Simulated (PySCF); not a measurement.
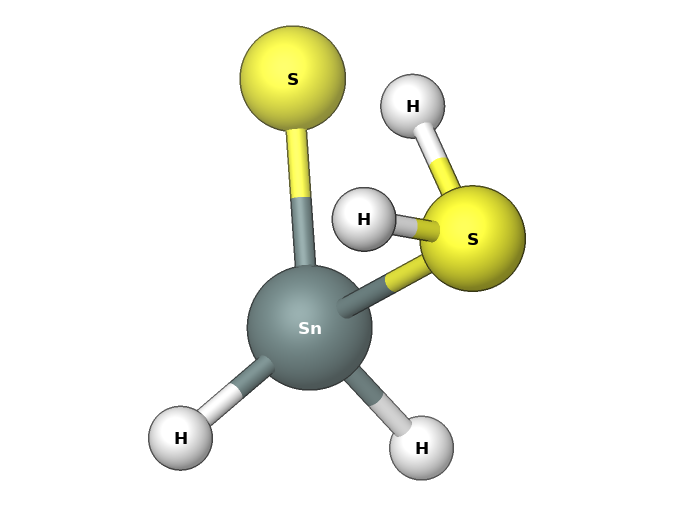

The picture comes from a calculation with PySCF.

The picture shows a molecular structure as a ball-and-stick model. Every bond is drawn as one stick, whatever its order.

Geometry: start.

Description:

The molecule is H4S2Sn. Coordination, clear cases only: 1 S trigonal pyramidal.

Cost: the PBE0-D4/def2-SVP run behind this (7 atoms in its input) took 45 s on 4 threads of Arm Neoverse V2. The host was shared, so the time is rough.
